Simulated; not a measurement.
# 1T-BiTeI bilayer: electron bands

1T-BiTeI bilayer, with a = 4.343 Å in the plane. The bands below were calculated with the PBE functional and spin–orbit coupling (a plane-wave cutoff of 420 eV and 12 × 12 × 1 k-points). Zero is the top of the valence band.

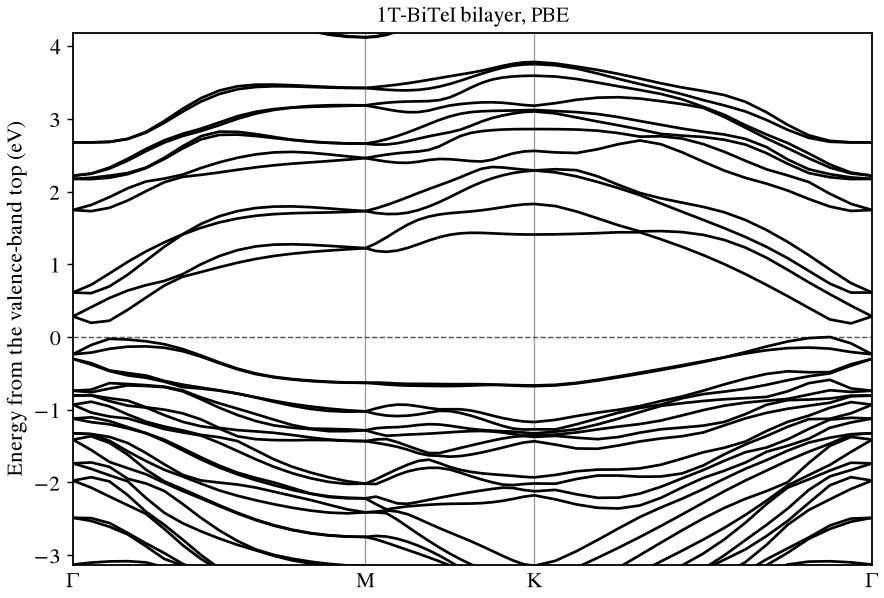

Along this path the valence-band top lies between Γ and K (about 13 % of the way from Γ) and the conduction-band bottom between Γ and K (about 6 % of the way from Γ). The gap between them is 0.19 eV and indirect; the smallest vertical gap is 0.24 eV, between Γ and K (about 13 % of the way from Γ). Another minimum, between Γ and M (about 6 % of the way from Γ), lies only 7 meV higher. PBE as a rule gives too small a gap, so the measured one is probably larger.

| point | highest filled (eV) | lowest empty (eV) | difference (eV) |
| --- | --- | --- | --- |
| Γ | −0.24 | 0.28 | 0.52 |
| M | −0.63 | 1.22 | 1.85 |
| K | −0.67 | 1.41 | 2.08 |

Run time: 6.8 min on 4 threads of Arm Neoverse V1, shared host (SCF and bands, PBE, spin-orbit, BiTeI, 6 atoms, k-mesh 12×12×1, cutoff 420 eV).
